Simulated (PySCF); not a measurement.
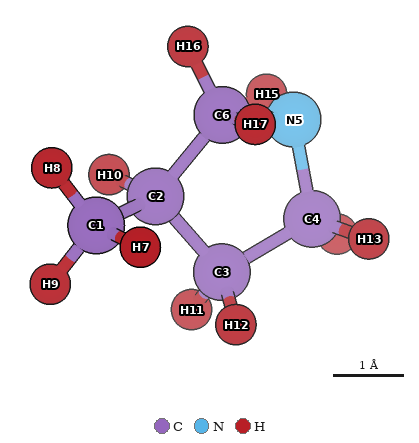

Fig. 1: The input geometry (ball-and-stick view, seen at a tilt; atoms are numbered from 1 in the order of the input).

**C5H11N: NMR shielding calculation**

System: C5H11N.
Method: GIAO PBE0/pcSseg-1 NMR shielding, non-relativistic, gas phase (PySCF 2.14.0).

The geometry comes from this level: PBE0-D3(BJ)/def2-SVP. Figures and captions count atoms from 1; the log counts them from 0 in places.

Log:
```
coarse grid: 13312 points
cycle   1  E = -251.4851322310  dE =  5.667e-01  |g| = 3.855e-01  |ddm| = 3.489e+00
cycle   2  E = -251.4795315309  dE =  5.601e-03  |g| = 4.312e-01  |ddm| = 8.179e-01
cycle   3  E = -251.5253952818  dE = -4.586e-02  |g| = 4.498e-02  |ddm| = 4.380e-01
cycle   4  E = -251.5257398335  dE = -3.446e-04  |g| = 1.571e-02  |ddm| = 4.506e-02
cycle   5  E = -251.5257873844  dE = -4.755e-05  |g| = 5.931e-03  |ddm| = 1.828e-02
cycle   6  E = -251.5257951100  dE = -7.726e-06  |g| = 9.629e-04  |ddm| = 5.864e-03
final grid: 126128 points
cycle   7  E = -251.5610160960  dE = -3.560e-05  |g| = 8.527e-03  |ddm| = 3.163e-02
cycle   8  E = -251.5610072863  dE =  8.810e-06  |g| = 1.048e-02  |ddm| = 1.716e-02
cycle   9  E = -251.5610350735  dE = -2.779e-05  |g| = 5.097e-04  |ddm| = 9.454e-03
cycle  10  E = -251.5610351233  dE = -4.985e-08  |g| = 1.848e-04  |ddm| = 5.879e-04
cycle  11  E = -251.5610351310  dE = -7.629e-09  |g| = 3.927e-05  |ddm| = 1.564e-04
cycle  12  E = -251.5610351313  dE = -2.990e-10  |g| = 1.396e-05  |ddm| = 4.447e-05
```

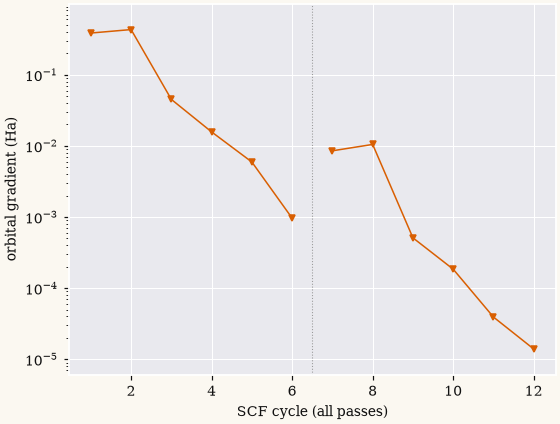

Fig. 2: Convergence of the self-consistent field: orbital gradient against the SCF cycle. The dotted line marks the change from a coarse to the final integration grid. The first 6 cycles use a coarse grid, the final grid takes over at cycle 7, and the field converges after 12 cycles in all.

```
converged SCF energy = -251.5610351313

GIAO shielding tensors (ppm)
atom      isotropic    diamagn.    paramagn.     s11        s22        s33       span
  0 C      166.096     245.098     -79.002    150.473    162.840    184.975     34.502
  1 C      145.125     247.941    -102.815    122.189    149.031    164.156     41.967
  2 C      148.596     249.355    -100.758    115.302    157.122    173.364     58.062
  3 C      134.516     245.172    -110.656     92.362    139.402    171.783     79.422
  4 N      202.448     320.535    -118.087    159.936    214.648    232.761     72.825
  5 C      125.244     246.534    -121.290     88.140    131.151    156.442     68.303
  6 H       30.674      29.623       1.050     26.785     28.818     36.419      9.634
  7 H       30.144      28.739       1.406     25.345     27.731     37.358     12.013
  8 H       29.909      28.732       1.177     25.227     27.589     36.910     11.683
  9 H       29.893      32.598      -2.705     26.392     27.753     35.535      9.144
 10 H       29.544      31.169      -1.625     25.209     27.702     35.723     10.515
 11 H       30.315      31.638      -1.323     25.694     29.382     35.869     10.175
 12 H       28.468      29.074      -0.606     22.742     27.335     35.328     12.586
 13 H       28.368      29.094      -0.726     23.558     26.787     34.759     11.200
 14 H       30.780      33.097      -2.317     22.831     28.995     40.514     17.683
 15 H       28.466      30.377      -1.911     24.070     27.353     33.974      9.904
 16 H       29.380      30.667      -1.287     24.134     29.110     34.895     10.761
```

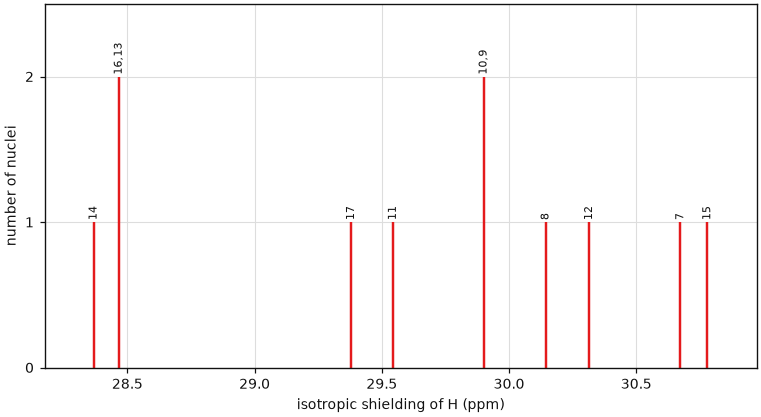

Fig. 3: Isotropic shieldings of the hydrogen nuclei in this fixed geometry, labelled by atom number; shielding grows to the right, so chemical shift grows to the left. The least shielded is H14 (28.4 ppm), the most shielded H15 (30.8 ppm).

This output came from the following input.

Input:
```
{"job": {"xc": "PBE0", "basis": "pcSseg-1", "kind": "nmr", "pop": false}, "charge": 0, "multiplicity": 1}
C      2.007802    -0.092434    -0.178508
C      0.608660     0.132076     0.364609
C     -0.320534    -1.096794     0.299541
C     -1.709827    -0.517235    -0.075971
N     -1.602418     0.937841    -0.060932
C     -0.211436     1.200514    -0.377275
H      1.970325    -0.410917    -1.233294
H      2.611564     0.827347    -0.128417
H      2.543633    -0.872097     0.384777
H      0.686578     0.455907     1.418684
H     -0.335931    -1.643961     1.254720
H      0.029482    -1.807607    -0.467608
H     -1.985120    -0.844078    -1.093775
H     -2.519879    -0.852399     0.589402
H     -1.790324     1.276245     0.880670
H      0.071101     2.232189    -0.118164
H     -0.060670     1.087432    -1.468367
```

The first line tells a small driver script what to run in PySCF; the rest is the geometry in Å.

Run as:
```bash
OMP_NUM_THREADS=1 python <driver script> task.json out
```

Summary:

| quantity | value |
| --- | --- |
| outcome | converged |
| total energy | −251.561035 hartree |
| HOMO | −6.46 eV |
| LUMO | 1.17 eV |
| dipole moment | 1.38 D |
| isotropic shielding, C | 125.2 to 166.1 ppm |
| isotropic shielding, N | 202.4 ppm |
| isotropic shielding, H | 28.4 to 30.8 ppm |
| hardware | 1 CPU thread, shared host |
| wall time | 13 s |
| peak memory | 0.88 GiB |

Hardware: one thread of Arm Neoverse V2. The machine was shared with other jobs.
